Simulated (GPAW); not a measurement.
## Magnetic state of Fe2 W3 Fe2 001 from several starts

Aim: find out whether Fe2 W3 Fe2 001 carries moments, and which collinear order costs least.

Method: PBE; plane waves with GPAW's PAW setups, scalar-relativistic, in GPAW 26.7.0.

### Step 1. Starting point

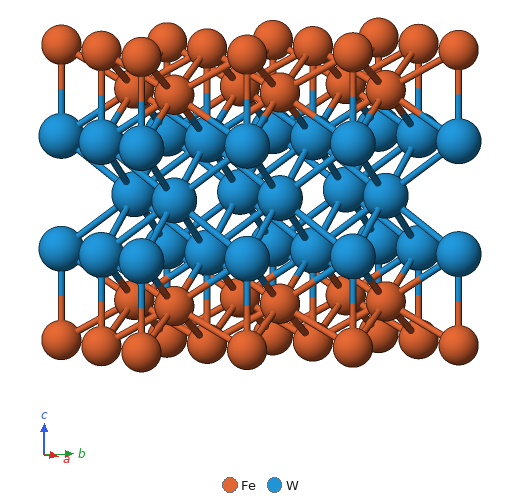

The cell as given, from the side, with the c axis up (iron orange, tungsten blue). 2×3×1 cells are drawn. Some periodic images of atoms are drawn too.

The cell holds 7 atoms: 4 Fe and 3 W. Its edges and angles: a = 3.165 Å, b = 3.165 Å, c = 20.281 Å, α = 90.0°, β = 90.0°, γ = 90.0°. ideal sites on the substrate's mesh, layer spacings from atomic volumes, unrelaxed, 12 A of vacuum. Vacuum lies along c.

### Step 2. Order 1, typed as ferro ++++

The parallel start comes first: it fits the smallest cell, keeps the most symmetry and shows whether parallel moments form.

Contents of order1.py:

```python
import json
import numpy as np
from ase import Atoms
from ase.parallel import paropen, parprint
from gpaw import GPAW

atoms = Atoms(['Fe', 'Fe', 'W', 'W', 'W', 'Fe', 'Fe'],
    cell=[[3.165, 0.0, 0.0],
         [0.0, 3.165, 0.0],
         [0.0, 0.0, 20.280736]],
    scaled_positions=[[0.0, 0.0, 0.295847],
         [0.5, 0.5, 0.35393],
         [0.0, 0.0, 0.421981],
         [0.5, 0.5, 0.5],
         [0.0, 0.0, 0.578019],
         [0.5, 0.5, 0.64607],
         [0.0, 0.0, 0.704153]],
    pbc=True,
    magmoms=[2.6, 2.6, 0.0, 0.0, 0.0, 2.6, 2.6])
atoms.calc = GPAW(mode={'name': 'pw', 'ecut': 450},
    xc='PBE',
    kpts={'size': (20, 20, 1), 'gamma': True},
    occupations={'name': 'fermi-dirac', 'width': 0.05},
    convergence={'density': 1e-05, 'energy': 1e-05},
    maxiter=200,
    mixer={'name': 'pulay', 'beta': 0.03, 'nmaxold': 8, 'weight': 100},
    symmetry={'tolerance': 1e-4},
    txt='order1.txt')
e = atoms.get_potential_energy(force_consistent=True)
res = {'free_energy': e, 'energy_sigma0': atoms.get_potential_energy(), 'fermi_energy': atoms.calc.get_fermi_level()}
res['moments'] = atoms.get_magnetic_moments().tolist()
res['total'] = atoms.get_magnetic_moment()
parprint('site moments (muB):', np.round(res['moments'], 3))
parprint(f"total moment: {res['total']:.3f} muB")
parprint(f'free energy: {e:.6f} eV')
atoms.calc.write('order1.gpw')
with paropen('results.json', 'w') as f:
    json.dump(res, f)
```

The run is started by

```sh
$ OMP_NUM_THREADS=1 mpirun -n 4 gpaw python order1.py > order1.log
```

Numbers of over 12 decimals in the logs are rounded to 6 here.

Output:

```text
site moments (muB): [ 2.814  1.97  -0.2    0.037 -0.2    1.97   2.814]
total moment: 9.338 muB
free energy: -66.928081 eV

--- order1.txt ---
Input parameters:
  mode=PW(ecut=450),
  convergence={'density': 1e-05, 'energy': 1e-05},
  kpts=MonkhorstPack(size=(20, 20, 1), gamma=True),
  maxiter=200,
  mixer=Pulay(name='pulay', nmaxold=8, beta=0.03, weight=100, sigma=0.015, g_ss=None),
  occupations=Occupations(name='fermi-dirac', width=0.05),
  symmetry=Symmetry(tolerance=0.0001),
  xc=XC(name='PBE')

Diagonalizing LCAO Hamiltonian
Converting LCAO to pw mode
   .-------.
  /|       |
 * |       |
 | |       |
 | |       |
 | |       |
 | |       |
 | |       |
 | |       |
 Fe|       |
 | |  Fe   |
 | |       |
 | |       |
 W |  W    |
 | |       |
 | |       |
 W |       |
 | |  Fe   |
 | |       |
 | |       |
 Fe|       |
 | |       |
 | |       |
 | |       |
 | |       |
 | .-------.
 |/       /
 *-------*

Atoms  # Å, Bohr magnetons
|   | symbol |        x |        y |         z |    initial magnetic moments |
|---|--------|----------|----------|-----------|-----------------------------|
| 0 |     Fe | 0.000000 | 0.000000 |  5.999995 | ( 0.0000,  0.0000,  2.6000) |
| 1 |     Fe | 1.582500 | 1.582500 |  7.177961 | ( 0.0000,  0.0000,  2.6000) |
| 2 |      W | 0.000000 | 0.000000 |  8.558085 | ( 0.0000,  0.0000,  0.0000) |
| 3 |      W | 1.582500 | 1.582500 | 10.140368 | ( 0.0000,  0.0000,  0.0000) |
| 4 |      W | 0.000000 | 0.000000 | 11.722651 | ( 0.0000,  0.0000,  0.0000) |
| 5 |     Fe | 1.582500 | 1.582500 | 13.102775 | ( 0.0000,  0.0000,  2.6000) |
| 6 |     Fe | 0.000000 | 0.000000 | 14.280741 | ( 0.0000,  0.0000,  2.6000) |

Unit cell  # Å
| periodic |        x |        y |         z |   lengths |    angles |
|----------|----------|----------|-----------|-----------|-----------|
|      yes | 3.165000 | 0.000000 |  0.000000 |  3.165000 | 90.000000 |
|      yes | 0.000000 | 3.165000 |  0.000000 |  3.165000 | 90.000000 |
|      yes | 0.000000 | 0.000000 | 20.280736 | 20.280736 | 90.000000 |

Number of symmetries: 16

BZ-sampling:
  Number of BZ points: 400
  Number of IBZ points: 66

  Monkhorst-Pack size: [20, 20, 1]
  Monkhorst-Pack shift: [0.025, 0.025, 0.0]

K-points  # in reciprocal-cell coordinates
|     |                                coordinates |     weight |
|-----|--------------------------------------------|------------|
|   0 | ( -0.00000000,  -0.00000000,   0.00000000) | 0.00250000 |
|   1 | (  0.05000000,  -0.00000000,   0.00000000) | 0.01000000 |
|   2 | (  0.05000000,   0.05000000,   0.00000000) | 0.01000000 |
|   3 | (  0.10000000,  -0.00000000,   0.00000000) | 0.01000000 |
|   4 | (  0.10000000,   0.05000000,   0.00000000) | 0.02000000 |
|   5 | (  0.10000000,   0.10000000,   0.00000000) | 0.01000000 |
|   6 | (  0.15000000,  -0.00000000,   0.00000000) | 0.01000000 |
|   7 | (  0.15000000,   0.05000000,   0.00000000) | 0.02000000 |
|   8 | (  0.15000000,   0.10000000,   0.00000000) | 0.02000000 |
|   9 | (  0.15000000,   0.15000000,   0.00000000) | 0.01000000 |
| ... |                                            |            |
|  65 | (  0.50000000,   0.50000000,   0.00000000) | 0.00250000 |

Plane wave coefficients: 4479
Cutoff: 450.000000 eV

Spin-components: 2 (collinear spins)
Bands:           55
Projectors:      42
Spin-degeneracy: 1
Datatype:        complex128

Parallelization:
  kpt:    4
  domain: 1
  band:   1

Density:
  Valence electrons: 74.0
  Components: 2
  Grid points: [ 16  16 100]
  Charge: 0.0  # |e|

Potential:
  Grid points: [ 16  16 100]

species:
  Fe:
    name:    Iron
    Z:       26.0
    valence: 8
    core:    18
    charge:  0.0  # [|e|]
    compensation charges:
      type: gauss
      rc: 0.33  # [Å]
      lmax: 2
    cutoffs:
      filter: 2.06  # [Å]
      core: 2.67  # [Å]
    projectors
    | kind |    occ | energy [eV] | rcut [Å] |
    |------|--------|-------------|----------|
    |   4s |  2.000 |      -5.291 |    1.164 |
    |   4p |  0.000 |      -1.326 |    1.058 |
    |   3d |  6.000 |      -7.505 |    1.058 |
    |    s |        |      21.920 |    1.164 |
    |    p |        |      25.885 |    1.058 |
    |    d |        |      19.706 |    1.058 |

    Using partial waves for Fe as LCAO basis

  W:
    name:    Tungsten
    Z:       74.0
    valence: 14
    core:    60
    charge:  0.0  # [|e|]
    compensation charges:
      type: gauss
      rc: 0.40  # [Å]
      lmax: 2
    cutoffs:
      filter: 2.36  # [Å]
      core: 3.02  # [Å]
    projectors
    | kind |    occ | energy [eV] | rcut [Å] |
    |------|--------|-------------|----------|
    |   5s |  2.000 |     -78.830 |    1.344 |
    |   6s |  2.000 |      -5.697 |    1.344 |
    |   5p |  6.000 |     -43.233 |    1.355 |
    |   6p |  0.000 |      -1.367 |    1.355 |
    |   5d |  4.000 |      -4.494 |    1.228 |
    |    d |        |      22.717 |    1.228 |

    Using partial waves for W as LCAO basis

Reference energy: -1454792.833365  # eV

eigensolver:
  PPCG
  Converge bands: occupied
  niter=2

density mixing:
  Pulay-Mixer
  Linear mixing parameters: 0.03
  Old densities: 8
  Fourier metric: weight=100, sigma=0.015

occupation numbers:
  Fermi-Dirac:
    width: 0.0500  # eV

poisson solver:
  ecut: 3600.000000  # eV

xc functional:
  name: PBE with 2 nearest neighbor stencil

convergence criteria:
- Maximum integral of absolute [dens]ity change: 1e-05 electrons / valence electron
- Maximum [total energy] change in last 3 cyles: 1e-05 eV / valence electron
- Maximum integral of absolute [eigenst]ate change: 4e-08 eV^2 / valence electron
maximum number of iterations: 200

SCF iterations
|iter     |      energy | eigst |  dens |  magmom |
|---------|-------------|-------|-------|---------|
|iter:   1|       0s |  -69.233274 | +0.24 |       | +10.4152|
|iter:   2|      13s |  -68.542895 | -1.35 | -0.91 | +10.3675|
|iter:   3|      26s |  -67.958711 | -2.01 | -0.99 | +10.3162|
|iter:   4|      38s |  -67.590886 | -2.35 | -1.05 | +10.2681|
|iter:   5|      51s |  -66.701899 | -0.92 | -1.08 |  +9.9834|
|iter:   6|      64s |  -66.737483 | -2.14 | -1.27 |  +9.9809|
|iter:   7|      77s |  -66.794375 | -2.17 | -1.26 |  +9.8894|
|iter:   8|      89s |  -66.689046 | -1.93 | -1.33 |  +9.8035|
|iter:   9|     102s |  -66.788631 | -2.32 | -1.50 |  +9.7010|
|iter:  10|     115s |  -66.837206 | -2.20 | -1.54 |  +9.6191|
[... 28 iterations left out ...]
|iter:  39|     483s |  -66.895652c| -7.63c| -3.91 |  +9.3399|
|iter:  40|     496s |  -66.895652c| -7.45c| -4.01 |  +9.3397|
|iter:  41|     509s |  -66.895649c| -7.50c| -4.17 |  +9.3389|
|iter:  42|     516s |  -66.895648c| -7.55c| -4.39 |  +9.3387|
|iter:  43|     522s |  -66.895648c| -7.95c| -4.56 |  +9.3387|
|iter:  44|     528s |  -66.895648c| -8.20c| -4.62 |  +9.3386|
|iter:  45|     534s |  -66.895647c| -8.53c| -4.63 |  +9.3385|
|iter:  46|     540s |  -66.895646c| -8.10c| -4.73 |  +9.3380|
|iter:  47|     546s |  -66.895646c| -8.19c| -4.90 |  +9.3380|
|iter:  48|     552s |  -66.895646c| -8.67c| -5.02c|  +9.3380|

Converged in 48 steps
Energy contributions relative to reference atoms: (reference = -1454792.833365)

Energy contributions:
  Kinetic:          42.116738
  Coulomb:         -43.544833
  Zero:              0.487188
  External:          0.000000
  Xc:              -65.922305
  Entropy:          -0.064871
  Spinorbit:         0.000000
  ----------------------------
  Free energy:     -66.928081
  Extrapolated:    -66.895646

dipole moment: (-38.998066, -38.998066, -0.000339)  # |e|*Ang

Total magnetic moment: (0.000000, 0.000000, 9.338012)

Local magnetic moments
|        x |        y |         z |
|----------|----------|-----------|
| 0.000000 | 0.000000 |  2.814146 |  # Fe   0
| 0.000000 | 0.000000 |  1.970153 |  # Fe   1
| 0.000000 | 0.000000 | -0.199937 |  # W    2
| 0.000000 | 0.000000 |  0.037333 |  # W    3
| 0.000000 | 0.000000 | -0.199937 |  # W    4
| 0.000000 | 0.000000 |  1.970153 |  # Fe   5
| 0.000000 | 0.000000 |  2.814146 |  # Fe   6

Fermi level: 3.783
Eigenvalues  # (at kpt = [-0.000, -0.000, 0.000])
| band index |      eig [eV] | occ [0-1] |      eig [eV] | occ [0-1] |
|------------|---------------|-----------|---------------|-----------|
|          0 |       -70.038 |     1.000 |       -70.122 |     1.000 |
|        ... |               |           |               |           |
|         29 |         1.827 |     1.000 |         3.360 |     1.000 |
|         30 |         1.869 |     1.000 |         3.360 |     1.000 |
|         31 |         1.874 |     1.000 |         3.598 |     0.976 |
|         32 |         1.948 |     1.000 |         3.598 |     0.976 |
|         33 |         1.948 |     1.000 |         3.844 |     0.226 |
|         34 |         1.995 |     1.000 |         3.864 |     0.165 |
|         35 |         1.995 |     1.000 |         3.879 |     0.128 |
|         36 |         2.675 |     1.000 |         4.099 |     0.002 |
|         37 |         2.781 |     1.000 |         4.255 |     0.000 |
|         38 |         2.841 |     1.000 |         4.255 |     0.000 |
|         39 |         2.984 |     1.000 |         4.777 |     0.000 |
|         40 |         2.984 |     1.000 |         5.087 |     0.000 |
|         41 |         3.898 |     0.091 |         5.111 |     0.000 |
|         42 |         4.199 |     0.000 |         5.111 |     0.000 |
|         43 |         4.199 |     0.000 |         5.226 |     0.000 |
|         44 |         4.361 |     0.000 |         5.504 |     0.000 |
|        ... |               |           |               |           |
|         54 |         9.011 |     0.000 |         9.165 |     0.000 |

No gap
No difference between direct/indirect transitions
```

Run time: 9.5 min. Hardware: 4 MPI ranks of Arm Neoverse V1, shared host; peak memory 1.5 GiB; 38 min of CPU time.

Spin moment in the augmentation sphere by atom:

```
atom  spin moment in the augmentation sphere (μB)
 Fe1                                         2.81
 Fe2                                         1.97
  W3                                        -0.20
  W4                                         0.04
  W5                                        -0.20
 Fe6                                         1.97
 Fe7                                         2.81
```

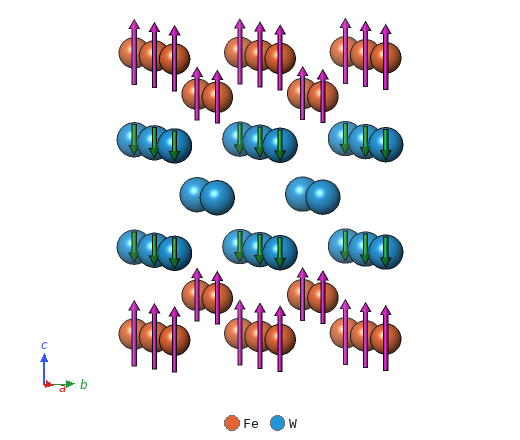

Spin moment in the augmentation sphere as arrows, the longest 2.81 μB. Up and down stand for the sign. Arrows give size and sign along the axis of quantisation, drawn up and down the page. Each arrow also spans its atom, so small moments look longer than they are. The two directions have two colours. 2×2×1 cells are drawn. Some periodic images of atoms are drawn too.

This step gave:

| Quantity | Value |
| --- | --- |
| magnetization | 9.338 μB |
| final state | ferromagnetic |

After 48 cycles the largest moment stands at 2.81 μB.

[end of part 1 of 2]

[Logs and program files are shortened in this print: banners, set-up blocks, solver, clock and traceback lines can be left out without a mark of their own.]

[Logs are printed without paths, hosts, clocks, repeated set-up lines and the standing remarks that a program may print on its own settings, such as how far it seeks lower states.]

[Hosts, paths, dates, database ids (printed as entryN), source tags and the programs' standing remarks are cut or masked in the printed files.]

[Where a cell is said to come from a database of computed structures, the database is the Materials Project.]
